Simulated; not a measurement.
# The perfect armchair graphene nanoribbon (N = 11, H edges), part 3 of 3

Wanted: the relaxed geometry and the bands of the armchair graphene nanoribbon (N = 11, H edges).

DFT PBE, plane waves, PAW; relaxation of a wire's period (the session's first sound run).

So far, band gap (eV): step 3 (the perfect wire) 0.182; step 4 (relaxing the atoms, period over the relaxed period 0.96, k-mesh …) 0.661; step 5 (relaxing the atoms, period over the relaxed period 0.98, k-mesh …) 0.425.

## Step 6: At a strained period, period over the relaxed period 1.02, k-mesh 1×1×14

Level of this step: DFT PBE, plane waves, PAW; relaxation at a fixed period.

The period is set to 1.02 times the relaxed one and the atoms relax within it: strain changes bond lengths and angles, which shifts the bands against each other. Against the first PBE run of this kind, the mesh along the wire has 14 points against 19.

The cell differs from the one that the last finished run ended in (c 4.204 → 4.375 Å).

The input, input.yaml:

```yaml
crystal:
  lattice:
    - [21.151, 0.0, 0.0]
    - [0.0, 7.0, 0.0]
    - [0.0, 0.0, 4.3751442202]
  atoms:
    - { symbol: C, position: [0.209834872, 0.5, 0.006980611] }
    - { symbol: C, position: [0.325012829, 0.5, 0.999875347] }
    - { symbol: C, position: [0.441730481, 0.5, 0.000103649] }
    - { symbol: C, position: [0.558269519, 0.5, 0.000103649] }
    - { symbol: C, position: [0.674987171, 0.5, 0.999875347] }
    - { symbol: C, position: [0.790165128, 0.5, 0.006980611] }
    - { symbol: C, position: [0.209834872, 0.5, 0.326352723] }
    - { symbol: C, position: [0.325012829, 0.5, 0.333457987] }
    - { symbol: C, position: [0.441730481, 0.5, 0.333229684] }
    - { symbol: C, position: [0.558269519, 0.5, 0.333229684] }
    - { symbol: C, position: [0.674987171, 0.5, 0.333457987] }
    - { symbol: C, position: [0.790165128, 0.5, 0.326352723] }
    - { symbol: H, position: [0.164532402, 0.5, 0.446243665] }
    - { symbol: H, position: [0.835467598, 0.5, 0.446243665] }
    - { symbol: C, position: [0.266811897, 0.5, 0.49914483] }
    - { symbol: C, position: [0.383502154, 0.5, 0.500667738] }
    - { symbol: C, position: [0.5, 0.5, 0.500063095] }
    - { symbol: C, position: [0.616497846, 0.5, 0.500667738] }
    - { symbol: C, position: [0.733188103, 0.5, 0.49914483] }
    - { symbol: C, position: [0.266811897, 0.5, 0.834188503] }
    - { symbol: C, position: [0.383502154, 0.5, 0.832665596] }
    - { symbol: C, position: [0.5, 0.5, 0.833270239] }
    - { symbol: C, position: [0.616497846, 0.5, 0.832665596] }
    - { symbol: C, position: [0.733188103, 0.5, 0.834188503] }
    - { symbol: H, position: [0.164532402, 0.5, 0.887089669] }
    - { symbol: H, position: [0.835467598, 0.5, 0.887089669] }
kpoints:
  mp_grid: { grid: [1, 1, 14] }
  band_path: { path: ["Γ", Z], npoints: 90 }
scf:
  occupations: { method: fermi_dirac, width: 0.05 }
hamiltonian:
  xc: pbe
relax:
  max_steps: 40
  f_tol: 0.02
output:
  stress: true
```

Command:

```bash
dft run input.yaml --threads 4 --pin off --max-ram 16384MiB --backend cpu --events-out ev --progress --plain --runs-dir out
```

Numbers of over 12 decimals in the logs are rounded to 6 here.

Output:

```text
[...]
Crystal: 26 atoms, lattice volume = 647.771 Å³
Basis set: ecut = 420 eV, 12683 PW (Γ), exchange–correlation on 288×96×60 points (8 copies of the dense FFT grid, shifted against one another)
Bands: 72, of which v1, the nominal top of the filled ones, is band 46 counted from 1 (45 counted from 0)
Symmetry: 8 space group operations
[...]
- { symbol: H, position: [0.165599, 0.5, 0.440092] }
    - { symbol: H, position: [0.834401, 0.5, 0.440092] }
[...]
- { symbol: C, position: [0.384012, 0.5, 0.832532] }
    - { symbol: C, position: [0.5, 0.5, 0.832615] }
    - { symbol: C, position: [0.615988, 0.5, 0.832532] }
    - { symbol: C, position: [0.732407, 0.5, 0.834139] }
    - { symbol: H, position: [0.165599, 0.5, 0.893241] }
    - { symbol: H, position: [0.834401, 0.5, 0.893241] }
[key lines of the parts left out:]
SCF converged after 5 iterations
Free energy (F): -5583.687519 eV
Fermi energy:    -0.572966 eV
P = ⅓ Tr σ = -1.7408 GPa (-17.408 kbar)
```

Elapsed: 55 s, on 4 threads of Intel Xeon Platinum 8259CL at 2.50GHz (Skylake/Cascade Lake), shared host; peak memory 2.6 GiB.

The steps of the relaxation:

| step | energy less that of the first step (eV) | largest force component (eV/Å) |
| --- | --- | --- |
| 1 | 0.0000 | 0.4958 |
| 2 | -0.0264 | 0.1165 |
| 3 | -0.0290 | 0.0304 |
| 4 | -0.0291 | 0.0092 |

The run keeps the 8 symmetry operations that it works with, so distortions that break them were not tested.

The atoms that moved most (Å):

| atom | dx | dy | dz | length |
| --- | --- | --- | --- | --- |
| H13 | 0.023 | 0.000 | -0.027 | 0.035 |
| H14 | -0.023 | 0.000 | -0.027 | 0.035 |
| H25 | 0.023 | 0.000 | 0.027 | 0.035 |
| H26 | -0.023 | 0.000 | 0.027 | 0.035 |
| C7 | 0.029 | 0.000 | -0.007 | 0.030 |
| C12 | -0.029 | 0.000 | -0.007 | 0.030 |
| C1 | 0.029 | 0.000 | 0.007 | 0.030 |
| C6 | -0.029 | 0.000 | 0.007 | 0.030 |

The relaxed structure:

```xyz
26
Lattice="21.1510 0.0000 0.0000 0.0000 7.0000 0.0000 0.0000 0.0000 4.3751" Properties=species:S:1:pos:R:3
C     4.4675    3.5000    0.0375
C     6.8880    3.5000    4.3772
C     9.3462    3.5000    0.0005
C    11.8048    3.5000    0.0005
C    14.2630    3.5000    4.3772
C    16.6835    3.5000    0.0375
C     4.4675    3.5000    1.4209
C     6.8880    3.5000    1.4563
C     9.3462    3.5000    1.4579
C    11.8048    3.5000    1.4579
C    14.2630    3.5000    1.4563
C    16.6835    3.5000    1.4209
H     3.5026    3.5000    1.9255
H    17.6484    3.5000    1.9255
C     5.6599    3.5000    2.1840
C     8.1222    3.5000    2.1911
C    10.5755    3.5000    2.1907
C    13.0288    3.5000    2.1911
C    15.4911    3.5000    2.1840
C     5.6599    3.5000    3.6495
C     8.1222    3.5000    3.6424
C    10.5755    3.5000    3.6428
C    13.0288    3.5000    3.6424
C    15.4911    3.5000    3.6495
H     3.5026    3.5000    3.9081
H    17.6484    3.5000    3.9081
```

The electronic bands at the labelled points (eV, zero at the Fermi level; v1 is the highest filled band, c1 the lowest empty one):

| point | v4 | v3 | v2 | v1 | c1 | c2 | c3 | c4 |
| --- | --- | --- | --- | --- | --- | --- | --- | --- |
| Γ | -1.86 | -1.24 | -1.10 | -0.05 | 0.05 | 0.97 | 1.31 | 1.47 |
| Z | -3.55 | -2.84 | -2.63 | -2.27 | 1.80 | 2.30 | 2.50 | 3.59 |

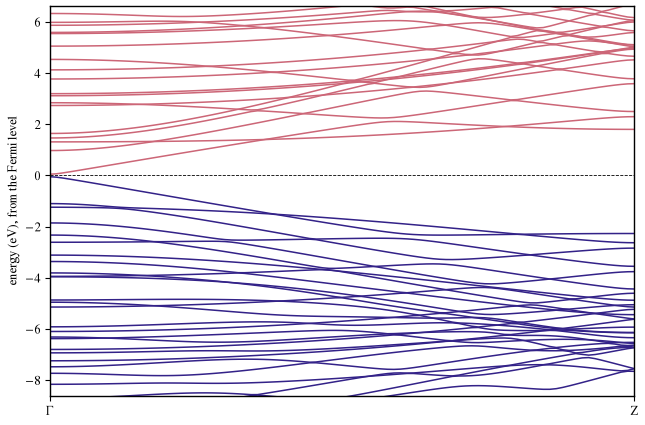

Electronic bands along the path; lines of filled and empty bands in two colours.

The gap is 0.0962 eV, against 0.182 eV under PBE at the relaxed period.

## Step 7: At a strained period, period over the relaxed period 1.04, k-mesh 1×1×14

The period is set to 1.04 times the relaxed one and the atoms relax within it: strain changes bond lengths and angles, which shifts the bands against each other. Against the first PBE run of this kind, the mesh along the wire has 14 points against 19.

The cell differs from the one that the last finished run ended in (c 4.375 → 4.461 Å).

input.yaml, as its differences from that of step 6:

```diff
@@ -4,3 +4,3 @@
     - [0.0, 7.0, 0.0]
-    - [0.0, 0.0, 4.3751442202]
+    - [0.0, 0.0, 4.4609313618]
   atoms:
```

Output:

```text
[...]
Crystal: 26 atoms, lattice volume = 660.472 Å³
Basis set: ecut = 420 eV, 12911 PW (Γ), exchange–correlation on 288×96×60 points (8 copies of the dense FFT grid, shifted against one another)
Bands: 72, of which v1, the nominal top of the filled ones, is band 46 counted from 1 (45 counted from 0)
Symmetry: 8 space group operations
[...]
- { symbol: H, position: [0.166398, 0.5, 0.433643] }
    - { symbol: H, position: [0.833602, 0.5, 0.433643] }
[...]
- { symbol: C, position: [0.384403, 0.5, 0.832548] }
    - { symbol: C, position: [0.5, 0.5, 0.832147] }
    - { symbol: C, position: [0.615597, 0.5, 0.832548] }
    - { symbol: C, position: [0.731788, 0.5, 0.834206] }
    - { symbol: H, position: [0.166398, 0.5, 0.899690] }
    - { symbol: H, position: [0.833602, 0.5, 0.899690] }
[key lines of the parts left out:]
SCF converged after 6 iterations
Free energy (F): -5583.068883 eV
Fermi energy:    -0.685792 eV
P = ⅓ Tr σ = -3.3730 GPa (-33.730 kbar)
```

It took 57 s on 4 threads; peak memory 2.6 GiB.

Step by step:

| step | energy less that of the first step (eV) | largest force component (eV/Å) |
| --- | --- | --- |
| 1 | 0.0000 | 0.8679 |
| 2 | -0.0962 | 0.2338 |
| 3 | -0.1052 | 0.0479 |
| 4 | -0.1054 | 0.0128 |

The run keeps the 8 symmetry operations that it works with, so distortions that break them were not tested.

The atoms that moved most (Å):

| atom | dx | dy | dz | length |
| --- | --- | --- | --- | --- |
| H14 | -0.039 | 0.000 | -0.056 | 0.069 |
| H13 | 0.039 | 0.000 | -0.056 | 0.069 |
| H26 | -0.039 | 0.000 | 0.056 | 0.069 |
| H25 | 0.039 | 0.000 | 0.056 | 0.069 |
| C12 | -0.053 | 0.000 | -0.015 | 0.055 |
| C7 | 0.053 | 0.000 | -0.015 | 0.055 |
| C6 | -0.053 | 0.000 | 0.015 | 0.055 |
| C1 | 0.053 | 0.000 | 0.015 | 0.055 |

The relaxed structure:

```xyz
26
Lattice="21.1510 0.0000 0.0000 0.0000 7.0000 0.0000 0.0000 0.0000 4.4609" Properties=species:S:1:pos:R:3
C     4.4917    3.5000    0.0459
C     6.8988    3.5000    4.4646
C     9.3490    3.5000   -0.0002
C    11.8020    3.5000   -0.0002
C    14.2522    3.5000    4.4646
C    16.6593    3.5000    0.0459
C     4.4917    3.5000    1.4411
C     6.8988    3.5000    1.4833
C     9.3490    3.5000    1.4872
C    11.8020    3.5000    1.4872
C    14.2522    3.5000    1.4833
C    16.6593    3.5000    1.4411
H     3.5195    3.5000    1.9345
H    17.6315    3.5000    1.9345
C     5.6729    3.5000    2.2266
C     8.1305    3.5000    2.2340
C    10.5755    3.5000    2.2358
C    13.0205    3.5000    2.2340
C    15.4781    3.5000    2.2266
C     5.6729    3.5000    3.7213
C     8.1305    3.5000    3.7139
C    10.5755    3.5000    3.7121
C    13.0205    3.5000    3.7139
C    15.4781    3.5000    3.7213
H     3.5195    3.5000    4.0135
H    17.6315    3.5000    4.0135
```

The gap is 0.346 eV, against 0.182 eV under PBE at the relaxed period.

## Step 8: At a strained period, period over the relaxed period 1.06, k-mesh 1×1×14

The period is set to 1.06 times the relaxed one and the atoms relax within it: strain changes bond lengths and angles, which shifts the bands against each other. Against the first PBE run of this kind, the mesh along the wire has 14 points against 19.

The cell differs from the one that the last finished run ended in (c 4.461 → 4.547 Å).

input.yaml, as its differences from that of step 7:

```diff
@@ -4,3 +4,3 @@
     - [0.0, 7.0, 0.0]
-    - [0.0, 0.0, 4.4609313618]
+    - [0.0, 0.0, 4.5467185034]
   atoms:
```

Output:

```text
[...]
Crystal: 26 atoms, lattice volume = 673.174 Å³
Basis set: ecut = 420 eV, 13127 PW (Γ), exchange–correlation on 288×96×64 points (8 copies of the dense FFT grid, shifted against one another)
Bands: 72, of which v1, the nominal top of the filled ones, is band 46 counted from 1 (45 counted from 0)
Symmetry: 8 space group operations
[...]
- { symbol: H, position: [0.167052, 0.5, 0.427457] }
    - { symbol: H, position: [0.832948, 0.5, 0.427457] }
[...]
- { symbol: C, position: [0.384681, 0.5, 0.832635] }
    - { symbol: C, position: [0.500000, 0.5, 0.832050] }
    - { symbol: C, position: [0.615319, 0.5, 0.832635] }
    - { symbol: C, position: [0.731322, 0.5, 0.834431] }
    - { symbol: H, position: [0.167052, 0.5, 0.905876] }
    - { symbol: H, position: [0.832948, 0.5, 0.905876] }
[key lines of the parts left out:]
SCF converged after 5 iterations
Free energy (F): -5582.080306 eV
Fermi energy:    -0.794361 eV
P = ⅓ Tr σ = -4.8371 GPa (-48.371 kbar)
```

Wall time 63 s (4 threads); peak memory 2.7 GiB; 4.1 min of CPU time.

Electronic bands along the path, in eV, zero at the Fermi level; v1 is the highest filled band, c1 the lowest empty one:

| point | v4 | v3 | v2 | v1 | c1 | c2 | c3 | c4 |
| --- | --- | --- | --- | --- | --- | --- | --- | --- |
| Γ | -2.09 | -1.33 | -0.97 | -0.28 | 0.28 | 1.11 | 1.11 | 1.53 |
| Z | -3.33 | -2.65 | -2.38 | -2.02 | 1.80 | 2.25 | 2.56 | 3.51 |

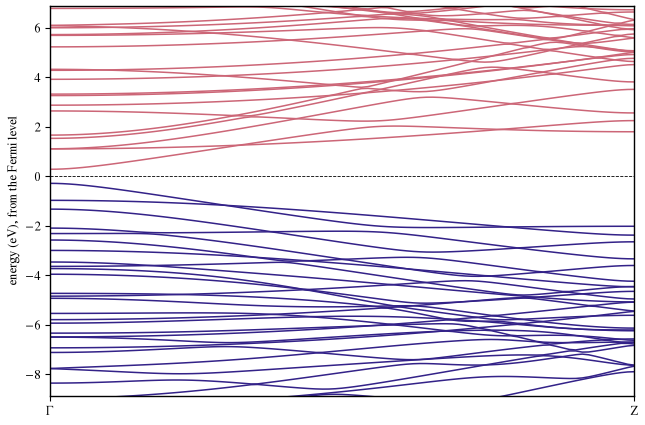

Electronic bands along the path; lines of filled and empty bands in two colours.

The gap is 0.569 eV, against 0.182 eV under PBE at the relaxed period.

## Step 9: The series together

Times are for 4 threads of Intel Xeon Platinum 8259CL at 2.50GHz (Skylake/Cascade Lake), shared host. The runs compared:

| no. | period over the relaxed period | k-mesh | free energy less the lowest (eV) | pressure (GPa) | band gap (eV) | time | memory (GiB) |
| --- | --- | --- | --- | --- | --- | --- | --- |
| 1 | 0.96 | 1×1×15 | 0.7615 | 4.311 | 0.6612 | 53 s | 2.5 |
| 2 | 0.98 | 1×1×15 | 0.01785 | 2.066 | 0.4250 | 54 s | 2.5 |
| 3 | 1.02 | 1×1×14 | 0 | -1.741 | 0.09620 | 55 s | 2.6 |
| 4 | 1.04 | 1×1×14 | 0.6186 | -3.373 | 0.3461 | 57 s | 2.6 |
| 5 | 1.06 | 1×1×14 | 1.607 | -4.837 | 0.5687 | 63 s | 2.7 |

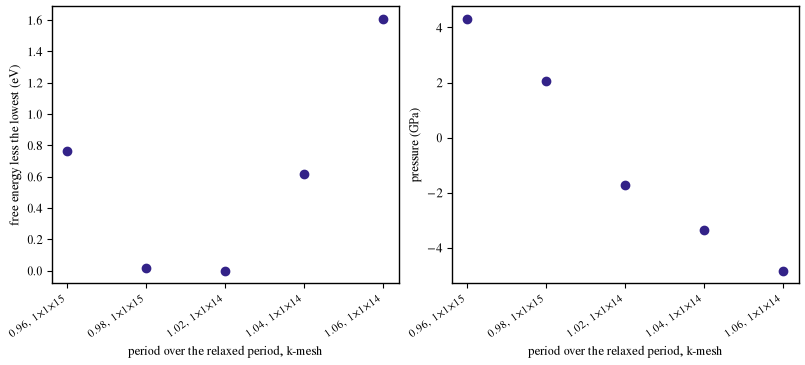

The series as plots.

## Step 10: Outcome

```
cell length, PBE           : 4.289 Å
gap, PBE                   : 0.182 eV
gap, period scaled by 0.96 : 0.661 eV
gap, period scaled by 0.98 : 0.425 eV
gap, period scaled by 1.02 : 0.0962 eV
gap, period scaled by 1.04 : 0.346 eV
gap, period scaled by 1.06 : 0.569 eV
```

**Reading.** Under PBE the cell's length is 4.29 Å, and a gap of 0.18 eV makes it a semiconductor. Strain matters: under PBE the gap goes from 0.18 eV to 0.661 eV at 0.96 times the period, 0.425 eV at 0.98 times the period, 0.0962 eV at 1.02 times the period, 0.346 eV at 1.04 times the period and 0.569 eV at 1.06 times the period. Where the gap is under about 0.35 eV, the smearing of 0.05 eV partly fills the band edges in the SCF.

[Logs are printed without paths, hosts, clocks, repeated set-up lines and the standing remarks that a program may print on its own settings, such as how far it seeks lower states.]

[Hosts, paths, dates, database ids (printed as entryN), source tags and the programs' standing remarks are cut or masked in the printed files.]
